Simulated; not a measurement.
# Geometry relaxation of Cu2Ga30Sb32 (part 1 of 2)

System: Cu2Ga30Sb32 (defect cell, 64 atoms in the cell).
Method: DFT, PBEsol, PAW, plane waves.

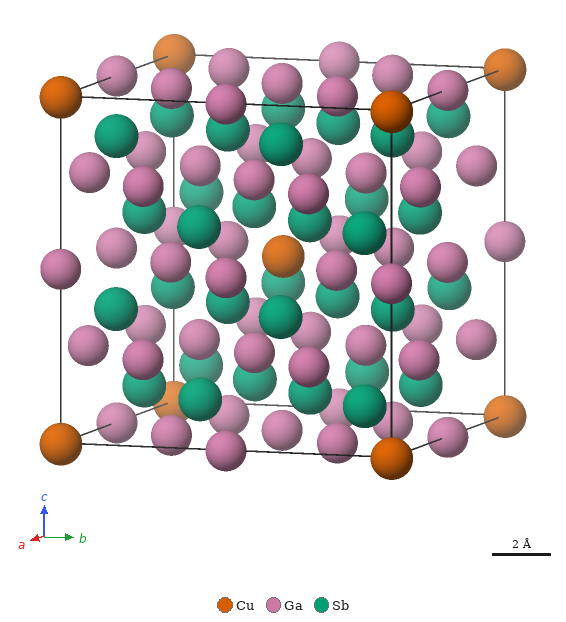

**Figure 1.** The input geometry (spheres-only view of the cell of the calculation, seen slightly off an axis). An atom can appear more than once, as a periodic image.

**Input file**
```yaml
crystal:
  lattice:
    - [12.226787, 0.000000, 0.000000]
    - [0.000000, 12.226787, 0.000000]
    - [0.000000, 0.000000, 12.226787]
  atoms:
    - { symbol: Cu, position: [0.998128, 0.000397, 0.996253] }
    - { symbol: Cu, position: [0.498974, 0.501725, 0.497866] }
    - { symbol: Ga, position: [0.998613, 0.999899, 0.500854] }
    - { symbol: Ga, position: [0.999169, 0.499660, 0.997854] }
    - { symbol: Ga, position: [0.000082, 0.500022, 0.497116] }
    - { symbol: Ga, position: [0.500504, 0.999433, 0.997382] }
    - { symbol: Ga, position: [0.501598, 0.998552, 0.501560] }
    - { symbol: Ga, position: [0.501019, 0.498757, 0.996769] }
    - { symbol: Ga, position: [0.252345, 0.252817, 0.999708] }
    - { symbol: Ga, position: [0.250764, 0.249093, 0.500863] }
    - { symbol: Ga, position: [0.252277, 0.747793, 0.000841] }
    - { symbol: Ga, position: [0.251126, 0.750379, 0.502450] }
    - { symbol: Ga, position: [0.750131, 0.249513, 0.002192] }
    - { symbol: Ga, position: [0.753744, 0.248535, 0.501593] }
    - { symbol: Ga, position: [0.749024, 0.750825, 0.000620] }
    - { symbol: Ga, position: [0.750608, 0.748959, 0.498556] }
    - { symbol: Ga, position: [0.251688, 0.000256, 0.248658] }
    - { symbol: Ga, position: [0.247986, 0.000030, 0.749098] }
    - { symbol: Ga, position: [0.250762, 0.499131, 0.249308] }
    - { symbol: Ga, position: [0.249663, 0.501125, 0.749877] }
    - { symbol: Ga, position: [0.751361, 0.998541, 0.250498] }
    - { symbol: Ga, position: [0.753020, 0.003211, 0.749624] }
    - { symbol: Ga, position: [0.751861, 0.501088, 0.250967] }
    - { symbol: Ga, position: [0.751647, 0.499924, 0.749310] }
    - { symbol: Ga, position: [0.001153, 0.249597, 0.250478] }
    - { symbol: Ga, position: [0.000850, 0.250055, 0.749989] }
    - { symbol: Ga, position: [0.997619, 0.749661, 0.250015] }
    - { symbol: Ga, position: [0.998307, 0.748706, 0.748887] }
    - { symbol: Ga, position: [0.499209, 0.248006, 0.248033] }
    - { symbol: Ga, position: [0.500919, 0.251316, 0.749066] }
    - { symbol: Ga, position: [0.500049, 0.751441, 0.252279] }
    - { symbol: Ga, position: [0.499102, 0.752011, 0.748826] }
    - { symbol: Sb, position: [0.123755, 0.124898, 0.122658] }
    - { symbol: Sb, position: [0.125787, 0.126615, 0.622068] }
    - { symbol: Sb, position: [0.126173, 0.627510, 0.124274] }
    - { symbol: Sb, position: [0.122557, 0.624836, 0.623468] }
    - { symbol: Sb, position: [0.625722, 0.124875, 0.125541] }
    - { symbol: Sb, position: [0.626670, 0.125167, 0.625814] }
    - { symbol: Sb, position: [0.624661, 0.626072, 0.125210] }
    - { symbol: Sb, position: [0.629870, 0.626860, 0.622919] }
    - { symbol: Sb, position: [0.377530, 0.374129, 0.123418] }
    - { symbol: Sb, position: [0.375432, 0.371630, 0.622142] }
    - { symbol: Sb, position: [0.372357, 0.873830, 0.127154] }
    - { symbol: Sb, position: [0.377326, 0.873263, 0.624538] }
    - { symbol: Sb, position: [0.873053, 0.378435, 0.125985] }
    - { symbol: Sb, position: [0.875229, 0.375865, 0.623110] }
    - { symbol: Sb, position: [0.875802, 0.876607, 0.127342] }
    - { symbol: Sb, position: [0.876231, 0.876381, 0.626134] }
    - { symbol: Sb, position: [0.378096, 0.126476, 0.379323] }
    - { symbol: Sb, position: [0.376105, 0.122850, 0.873577] }
    - { symbol: Sb, position: [0.373498, 0.622710, 0.372598] }
    - { symbol: Sb, position: [0.376662, 0.626014, 0.872699] }
    - { symbol: Sb, position: [0.873128, 0.124122, 0.375802] }
    - { symbol: Sb, position: [0.873010, 0.125569, 0.874523] }
    - { symbol: Sb, position: [0.877038, 0.623024, 0.373904] }
    - { symbol: Sb, position: [0.874271, 0.623237, 0.871846] }
    - { symbol: Sb, position: [0.122643, 0.372680, 0.371232] }
    - { symbol: Sb, position: [0.126137, 0.373962, 0.875081] }
    - { symbol: Sb, position: [0.124047, 0.875523, 0.376324] }
    - { symbol: Sb, position: [0.124226, 0.872651, 0.871862] }
    - { symbol: Sb, position: [0.621611, 0.375920, 0.375827] }
    - { symbol: Sb, position: [0.625786, 0.377617, 0.873692] }
    - { symbol: Sb, position: [0.624105, 0.875423, 0.374989] }
    - { symbol: Sb, position: [0.623029, 0.874131, 0.876990] }
  symmetry: { detect: false }
kpoints:
  mp_grid: { grid: [1, 1, 1], shift: [0.25, 0.25, 0.25] }
hamiltonian:
  xc: pbesol
scf:
  occupations: { method: fermi_dirac, width: 0.01 }
relax:
  f_tol: 0.03
  max_steps: 80
  escape_saddle: false
  adjacent_minimum: "off"
output:
  forces: true
  eigenvalues: true
  populations: true
```

Machine: 1 × NVIDIA H100 80GB HBM3, 4 threads of AMD EPYC, 45 GiB of memory available, shared host.

Launched with:
```bash
dft run in.yaml --threads 4 --pin off --max-ram 42750MiB --runs-dir r --events-out ev --progress --plain --backend cuda --devices 0, --max-vram 37GiB
```

**Log**
```
Pseudopotentials: kind: paw
Functional definition: PBEsol
  exchange = pbesol_x
  correlation = pbesol_c
Crystal: 64 atoms, lattice volume = 1827.835 Å³
Basis set: ecut = 420 eV, 35729 PW (Γ), exchange–correlation on 180×180×180 points (8 copies of the dense FFT grid, shifted against one another)
Bands: 545, of which v1, the nominal top of the filled ones, is band 454 counted from 1 (453 counted from 0)
Symmetry: 1 space group operations
k-points: 1
Non-local potential: Cu, projectors of the file, l = 0: 3, l = 1: 2, l = 2: 3, l = 3: 1
Non-local potential: Ga, projectors of the file, l = 0: 2, l = 1: 2, l = 2: 3, l = 3: 1
Non-local potential: Sb, projectors of the file, l = 0: 2, l = 1: 2, l = 2: 2, l = 3: 2
PAW form: soft (Blöchl's): semilocal exchange-correlation on the pseudo side does not see the compensation charge
PAW frozen core: Cu, regenerated for the run's functional, and the local potential with it (the file was generated under x = pbe(κ = 0.804, μ = 0.2195149727645171), c = pbe(β = 0.06672455060314922))
PAW frozen core: Ga, regenerated for the run's functional, and the local potential with it (the file was generated under x = pbe(κ = 0.804, μ = 0.2195149727645171), c = pbe(β = 0.06672455060314922))
PAW frozen core: Sb, regenerated for the run's functional, and the local potential with it (the file was generated under x = pbe(κ = 0.804, μ = 0.2195149727645171), c = pbe(β = 0.06672455060314922))
PAW one-centre angular grid: Cu, 590 points (default); XC on 64 Gauss nodes
PAW one-centre angular grid: Ga, 590 points (default); XC on 64 Gauss nodes
PAW one-centre angular grid: Sb, 590 points (default); XC on 64 Gauss nodes
Initial density: superposition of atomic densities (neutral atoms: chi_scale 0, normalization atom), corrected by the library's trained network
Initial wavefunctions: pseudopotential atomic-orbital guess
Functional: x = pbesol(κ = 0.804, μ = 0.12345679012345678), c = pbesol(β = 0.046)
SCF iter   1: F=—  HF=-330537.540056 eV  |F-HF|=—  |Δ(HF+E_count)|=         —  Δρ=5.68e-3  dr2=6.92e-1  ethr=1.77e-3  ⟨swp⟩=6.0  Hψ=1959  notcnv=0  defer=38
preconditioner: auto → Resta (q_TF=auto, 2.428 Å⁻¹)  ε∞=3.5  [insulator: Δε(μ)=0.498 eV  Ē_g=13.219 eV  σ=0.010 eV  W_gap=1.00  n_scr=460 (ndim 8)  ℏωp=20.8 eV  f_vac=0.092  D(μ)=0.00/eV (n_scr^D=0)  ε∞_Penn≈3.5]
SCF iter   2: F=—  HF=-330537.504342 eV  |F-HF|=—  |Δ(HF+E_count)|=   3.57e-2  Δρ=6.45e-3  dr2=7.09e-1  ethr=7.62e-5  ⟨swp⟩=3.0  Hψ=1090  notcnv=0  defer=84
SCF iter   3: F=—  HF=-330537.441938 eV  |F-HF|=—  |Δ(HF+E_count)|=   6.24e-2  Δρ=4.79e-3  dr2=3.60e-1  ethr=7.62e-5  ⟨swp⟩=3.0  Hψ=927  notcnv=0  defer=84
SCF iter   4: F=—  HF=-330537.404239 eV  |F-HF|=—  |Δ(HF+E_count)|=   3.77e-2  Δρ=2.36e-3  dr2=9.67e-2  ethr=3.97e-5  ⟨swp⟩=2.0  Hψ=1088  notcnv=0  defer=84
SCF iter   5: F=—  HF=-330537.400194 eV  |F-HF|=—  |Δ(HF+E_count)|=   4.05e-3  Δρ=1.17e-3  dr2=3.72e-2  ethr=1.07e-5  ⟨swp⟩=2.0  Hψ=922  notcnv=0  defer=84
SCF iter   6: F=—  HF=-330537.402235 eV  |F-HF|=—  |Δ(HF+E_count)|=   2.04e-3  Δρ=4.86e-4  dr2=5.68e-3  ethr=4.10e-6  ⟨swp⟩=2.0  Hψ=522  notcnv=0  defer=84
SCF iter   7: F=—  HF=-330537.403150 eV  |F-HF|=—  |Δ(HF+E_count)|=   9.14e-4  Δρ=1.10e-4  dr2=5.05e-4  ethr=6.25e-7  ⟨swp⟩=3.0  Hψ=913  notcnv=0  defer=84
SCF iter   8: F=—  HF=-330537.403422 eV  |F-HF|=—  |Δ(HF+E_count)|=   2.72e-4  Δρ=7.21e-5  dr2=8.86e-5  ethr=5.56e-8  ⟨swp⟩=2.0  Hψ=597  notcnv=0  defer=84
SCF iter   9: F=-330537.403466 eV  HF=-330537.403464 eV  |F-HF|=1.32e-6  |Δ(HF+E_count)|=   4.27e-5  Δρ=2.80e-5  dr2=1.24e-5  ethr=2.48e-9  ⟨swp⟩=10.0  Hψ=2935  notcnv=0
SCF 1 converged in 9 iterations: F = -330537.403466 eV  dr2 = 1.24e-5
  greatest PAW one-centre occupation: 1.000 electrons in one spin orbital (limit 2), on the Cu atom at site 0 (counted from 0), in its partial waves of l = 0
relax step   1: F+E_penalty+E_count = -330537.40346551 eV  Δ(F+E_penalty+E_count) = +0.000e0 eV  max|allowed force component| = 1.067e0 eV/Å  Δτ_max = 0.0000 Å  (9 SCF iters, dr2 threshold 2.25e-5 eV, accepted)
Initial density: handed on by an earlier stage of this run
Initial wavefunctions: those handed on with the density
iter 1 solved again at ethr=4.05e-5 eV; its pass at ethr=3.10e-3 eV (dr2=3.68e-1 eV) is discarded
SCF iter   1: F=—  HF=-330538.362356 eV  |F-HF|=—  |Δ(HF+E_count)|=         —  Δρ=5.67e-3  dr2=3.61e-1  ethr=4.05e-5  ⟨swp⟩=2.0  Hψ=1805  notcnv=0  defer=84
preconditioner: auto → Resta (q_TF=auto, 2.428 Å⁻¹)  ε∞=3.5  [insulator: Δε(μ)=0.540 eV  Ē_g=13.247 eV  σ=0.010 eV  W_gap=1.00  n_scr=460 (ndim 8)  ℏωp=20.8 eV  f_vac=0.076  D(μ)=0.00/eV (n_scr^D=0)  ε∞_Penn≈3.5]
SCF iter   2: F=—  HF=-330538.385420 eV  |F-HF|=—  |Δ(HF+E_count)|=   2.31e-2  Δρ=5.60e-3  dr2=4.71e-1  ethr=3.98e-5  ⟨swp⟩=3.0  Hψ=924  notcnv=0  defer=84
SCF iter   3: F=—  HF=-330538.317793 eV  |F-HF|=—  |Δ(HF+E_count)|=   6.76e-2  Δρ=2.76e-3  dr2=8.10e-2  ethr=3.98e-5  ⟨swp⟩=3.0  Hψ=1090  notcnv=0  defer=84
SCF iter   4: F=—  HF=-330538.312430 eV  |F-HF|=—  |Δ(HF+E_count)|=   5.36e-3  Δρ=8.81e-4  dr2=9.83e-3  ethr=8.92e-6  ⟨swp⟩=2.0  Hψ=922  notcnv=0  defer=84
SCF iter   5: F=—  HF=-330538.315745 eV  |F-HF|=—  |Δ(HF+E_count)|=   3.32e-3  Δρ=6.57e-4  dr2=8.76e-3  ethr=1.08e-6  ⟨swp⟩=2.0  Hψ=921  notcnv=0  defer=84
SCF iter   6: F=—  HF=-330538.315127 eV  |F-HF|=—  |Δ(HF+E_count)|=   6.19e-4  Δρ=2.83e-4  dr2=1.24e-3  ethr=9.65e-7  ⟨swp⟩=2.0  Hψ=539  notcnv=0  defer=84
SCF iter   7: F=—  HF=-330538.315060 eV  |F-HF|=—  |Δ(HF+E_count)|=   6.61e-5  Δρ=6.39e-5  dr2=9.49e-5  ethr=1.36e-7  ⟨swp⟩=2.0  Hψ=915  notcnv=0  defer=84
SCF iter   8: F=-330538.315082 eV  HF=-330538.315079 eV  |F-HF|=2.98e-6  |Δ(HF+E_count)|=   1.86e-5  Δρ=2.04e-5  dr2=1.02e-5  ethr=7.84e-9  ⟨swp⟩=11.0  Hψ=2202  notcnv=0
relax step   2: F+E_penalty+E_count = -330538.31508209 eV  Δ(F+E_penalty+E_count) = -9.116e-1 eV  max|allowed force component| = 1.851e-1 eV/Å  Δτ_max = 0.1948 Å  (8 SCF iters, dr2 threshold 7.12e-5 eV, accepted)
preconditioner: auto → Resta (q_TF=auto, 2.428 Å⁻¹)  ε∞=3.5  [insulator: Δε(μ)=0.509 eV  Ē_g=13.250 eV  σ=0.010 eV  W_gap=1.00  n_scr=460 (ndim 8)  ℏωp=20.8 eV  f_vac=0.075  D(μ)=0.00/eV (n_scr^D=0)  ε∞_Penn≈3.5]
SCF iter   4: F=—  HF=-330538.249244 eV  |F-HF|=—  |Δ(HF+E_count)|=   4.17e-2  Δρ=4.45e-4  dr2=3.22e-3  ethr=5.95e-6  ⟨swp⟩=3.0  Hψ=1090  notcnv=0  defer=84
SCF iter   5: F=—  HF=-330538.252941 eV  |F-HF|=—  |Δ(HF+E_count)|=   3.70e-3  Δρ=2.77e-4  dr2=1.61e-3  ethr=3.55e-7  ⟨swp⟩=2.0  Hψ=916  notcnv=0  defer=84
SCF iter   6: F=—  HF=-330538.256132 eV  |F-HF|=—  |Δ(HF+E_count)|=   3.19e-3  Δρ=2.29e-4  dr2=9.97e-4  ethr=1.78e-7  ⟨swp⟩=2.0  Hψ=917  notcnv=0  defer=84
SCF iter   7: F=—  HF=-330538.256040 eV  |F-HF|=—  |Δ(HF+E_count)|=   9.22e-5  Δρ=7.15e-5  dr2=9.85e-5  ethr=1.10e-7  ⟨swp⟩=2.0  Hψ=909  notcnv=0  defer=84
SCF iter   8: F=—  HF=-330538.256038 eV  |F-HF|=—  |Δ(HF+E_count)|=   1.70e-6  Δρ=2.39e-5  dr2=9.03e-6  ethr=1.08e-8  ⟨swp⟩=2.0  Hψ=538  notcnv=0  defer=84
SCF iter   9: F=-330538.256039 eV  HF=-330538.256040 eV  |F-HF|=9.01e-7  |Δ(HF+E_count)|=   1.79e-6  Δρ=7.32e-6  dr2=1.34e-6  ethr=2.36e-10  ⟨swp⟩=10.0  Hψ=2655  notcnv=0
SCF 3 converged in 9 iterations: F = -330538.256039 eV  dr2 = 1.34e-6
  greatest PAW one-centre occupation: 1.000 electrons in one spin orbital (limit 2), on the Cu atom at site 1 (counted from 0), in its partial waves of l = 0
relax step   3: F+E_penalty+E_count = -330538.25603876 eV  Δ(F+E_penalty+E_count) = +5.904e-2 eV  max|allowed force component| = 2.233e-1 eV/Å  Δτ_max = 0.1306 Å  (9 SCF iters, dr2 threshold 2.14e-6 eV, rejected (line search))
SCF iter   1: F=—  HF=-330538.383598 eV  |F-HF|=—  |Δ(HF+E_count)|=         —  Δρ=3.93e-3  dr2=1.07e-1  ethr=1.32e-4  ⟨swp⟩=5.0  Hψ=1097  notcnv=0  defer=84
preconditioner: auto → Resta (q_TF=auto, 2.428 Å⁻¹)  ε∞=3.5  [insulator: Δε(μ)=0.528 eV  Ē_g=13.251 eV  σ=0.010 eV  W_gap=1.00  n_scr=460 (ndim 8)  ℏωp=20.8 eV  f_vac=0.075  D(μ)=0.00/eV (n_scr^D=0)  ε∞_Penn≈3.5]
SCF iter   2: F=—  HF=-330538.364976 eV  |F-HF|=—  |Δ(HF+E_count)|=   1.86e-2  Δρ=2.03e-3  dr2=2.95e-2  ethr=1.18e-5  ⟨swp⟩=2.0  Hψ=738  notcnv=0  defer=84
SCF iter   3: F=—  HF=-330538.370553 eV  |F-HF|=—  |Δ(HF+E_count)|=   5.58e-3  Δρ=1.55e-3  dr2=4.10e-2  ethr=3.25e-6  ⟨swp⟩=2.0  Hψ=921  notcnv=0  defer=84
SCF iter   4: F=—  HF=-330538.369567 eV  |F-HF|=—  |Δ(HF+E_count)|=   9.87e-4  Δρ=5.64e-4  dr2=5.56e-3  ethr=3.25e-6  ⟨swp⟩=2.0  Hψ=922  notcnv=0  defer=84
SCF iter   5: F=—  HF=-330538.372625 eV  |F-HF|=—  |Δ(HF+E_count)|=   3.06e-3  Δρ=1.93e-4  dr2=6.21e-4  ethr=6.12e-7  ⟨swp⟩=2.0  Hψ=916  notcnv=0  defer=84
SCF iter   6: F=—  HF=-330538.362347 eV  |F-HF|=—  |Δ(HF+E_count)|=   1.03e-2  Δρ=1.59e-4  dr2=4.42e-4  ethr=6.84e-8  ⟨swp⟩=2.0  Hψ=916  notcnv=0  defer=84
SCF iter   7: F=—  HF=-330538.362479 eV  |F-HF|=—  |Δ(HF+E_count)|=   1.32e-4  Δρ=4.50e-5  dr2=3.19e-5  ethr=4.86e-8  ⟨swp⟩=2.0  Hψ=914  notcnv=0  defer=84
SCF iter   8: F=—  HF=-330538.368701 eV  |F-HF|=—  |Δ(HF+E_count)|=   6.22e-3  Δρ=1.24e-5  dr2=2.88e-6  ethr=3.51e-9  ⟨swp⟩=2.0  Hψ=914  notcnv=0  defer=84
SCF iter   9: F=—  HF=-330538.368702 eV  |F-HF|=—  |Δ(HF+E_count)|=   8.42e-7  Δρ=3.15e-6  dr2=2.40e-7  ethr=3.17e-10  ⟨swp⟩=2.0  Hψ=911  notcnv=0  defer=84
SCF iter  10: F=-330538.368702 eV  HF=-330538.368702 eV  |F-HF|=1.98e-9  |Δ(HF+E_count)|=   8.70e-8  Δρ=1.23e-6  dr2=3.32e-8  ethr=1.10e-11  ⟨swp⟩=11.0  Hψ=2409  notcnv=0
SCF 4 converged in 10 iterations: F = -330538.368702 eV  dr2 = 3.32e-8
relax step   4: F+E_penalty+E_count = -330538.36870179 eV  Δ(F+E_penalty+E_count) = -5.362e-2 eV  max|allowed force component| = 2.979e-2 eV/Å  Δτ_max = 0.0479 Å  (10 SCF iters, accepted)
```

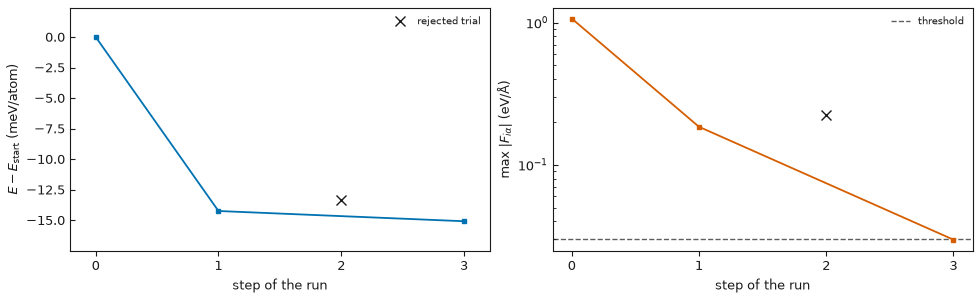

**Figure 2.** Progress of the relaxation, step by step (the first geometry is step 0 here and step 1 in the log).

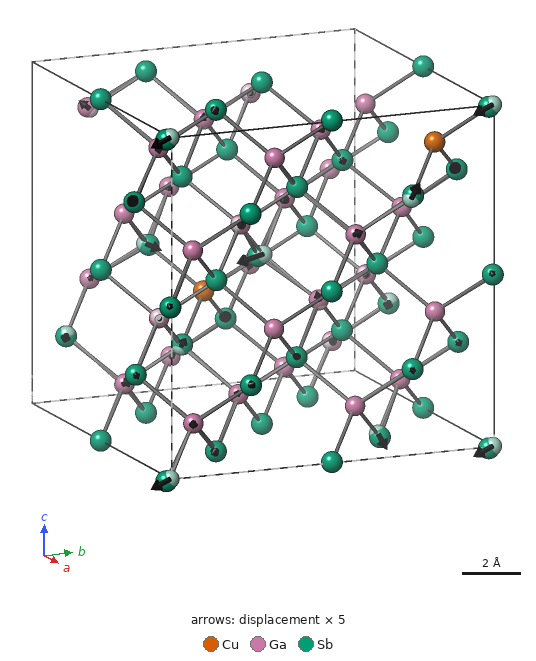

**Figure 3.** Start (faint) and end (solid) with the displacements as black arrows, magnified 5 times (ball-and-stick view of the cell of the calculation (origin shifted), seen slightly off an axis). The atom that moves furthest is Sb40 (0.23 Å). Largest moves by element: Sb 0.23 Å, Ga 0.10 Å, Cu 0.04 Å. The cell doesn't change. Among the contacts that change: Cu2–Sb40 2.691 → 2.480 Å, Cu1–Sb33 2.658 → 2.484 Å, Cu1–Sb60 2.670 → 2.519 Å, Cu1–Sb47 2.664 → 2.523 Å. Among the angles that change: Cu2–Sb40–Ga32 107.1° → 113.9°, Sb40–Ga32–Sb64 108.6° → 115.1°, Ga16–Sb40–Ga24 111.1° → 104.6°. Over 3 geometry steps the energy falls by 15.1 meV per atom. The largest force component goes from 1.1 to 0.03 eV/Å. The line search rejected the trial step at point 2 (counted from 0) and went back. (Atoms are counted from 1 in the order of the input.)

The PBEsol relaxation behind this (64 atoms in its input) took 14 s (wall time) on one NVIDIA H100 GPU, with 4 threads of AMD EPYC 7R13. The machine was shared, so the time is rough. The program was a development build.
